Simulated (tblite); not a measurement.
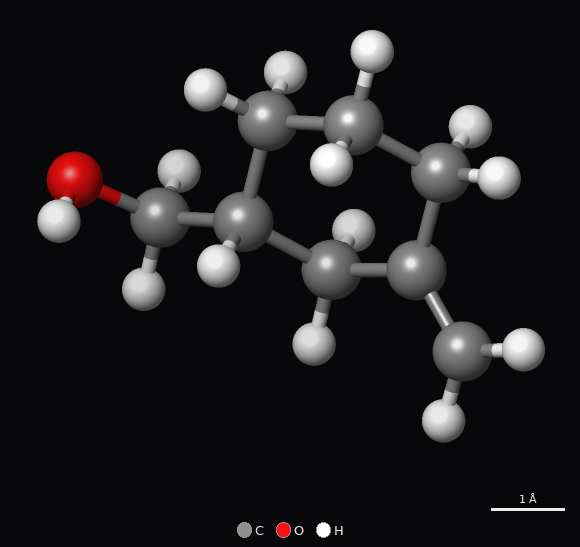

Starting structure of C8H14O. A ball-and-stick model, seen at a tilt.

All numbers below come from GFN2-xTB geometry optimisation, gas phase in tblite 0.8.0.

```xyz
23

C    -0.3254    2.8427    0.2459
C    -0.6037    1.5485    0.0473
C    -1.6070    0.7914    0.8825
C    -0.9903   -0.4403    1.5012
C    -0.2948   -1.3302    0.4765
C     0.7420   -0.5348   -0.3465
C     1.3972   -1.4027   -1.4271
O     2.0753   -2.5116   -0.8391
C     0.1172    0.7093   -0.9796
H    -0.8571    3.4243    1.0088
H     0.4036    3.3670   -0.3522
H    -2.0413    1.4249    1.6705
H    -2.4546    0.5009    0.2396
H    -0.2571   -0.1465    2.2705
H    -1.7677   -1.0208    2.0242
H     0.1839   -2.1697    0.9927
H    -1.0462   -1.7498   -0.2032
H     1.5314   -0.2203    0.3556
H     2.1278   -0.8293   -1.9963
H     0.6516   -1.7921   -2.1144
H     2.7315   -2.1597   -0.2225
H    -0.6143    0.4185   -1.7479
H     0.8934    1.3075   -1.4762
```

Question: Where does the relaxation end?

Answer: The energy falls by 2.10 kcal/mol in 40 geometry steps. H17 moves most after the best rigid fit: 0.099 Å. By element the largest moves are H 0.099 Å, C 0.045 Å, O 0.010 Å. Among the contacts that change: C3–C4 1.510 → 1.531 Å, C1–H10 1.097 → 1.077 Å, C7–O8 1.427 → 1.408 Å, C1–C2 1.339 → 1.322 Å. Among the angles between lasting bonds that change: H12–C3–H13 105.4° → 108.2°, O8–C7–H20 108.0° → 105.3°, C6–C7–O8 110.7° → 113.2°. The run took 0.31 s on 1 thread of Intel(R) Xeon(R) Platinum 8488C, with other jobs on the host.

Final geometry:

```xyz
23

C    -0.3194    2.8173    0.2647
C    -0.6027    1.5421    0.0602
C    -1.6190    0.7878    0.8659
C    -0.9665   -0.4361    1.5132
C    -0.3167   -1.3117    0.4483
C     0.7365   -0.5214   -0.3276
C     1.4147   -1.3998   -1.3858
O     2.0856   -2.5095   -0.8386
C     0.0904    0.7080   -0.9780
H    -0.8245    3.3989    1.0177
H     0.4206    3.3383   -0.3197
H    -2.0550    1.4331    1.6298
H    -2.4226    0.4514    0.2044
H    -0.2096   -0.1026    2.2271
H    -1.7167   -1.0080    2.0623
H     0.1478   -2.1860    0.9079
H    -1.0803   -1.6685   -0.2470
H     1.5036   -0.1745    0.3778
H     2.1099   -0.7878   -1.9807
H     0.6651   -1.8196   -2.0613
H     2.7489   -2.1925   -0.2153
H    -0.6416    0.3693   -1.7171
H     0.8469    1.2991   -1.4978
```

After the run, drawn alike:

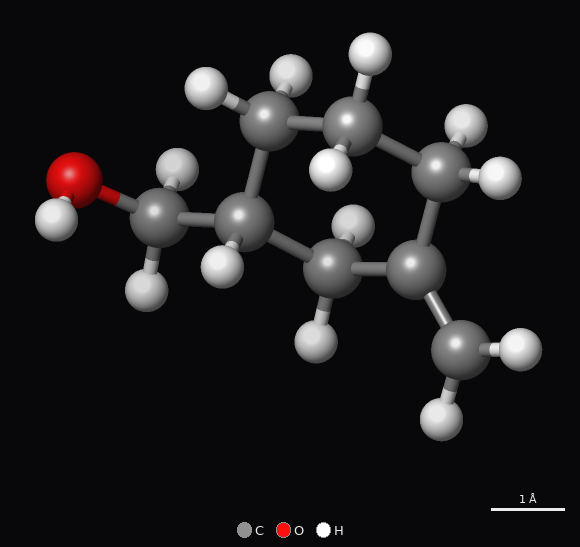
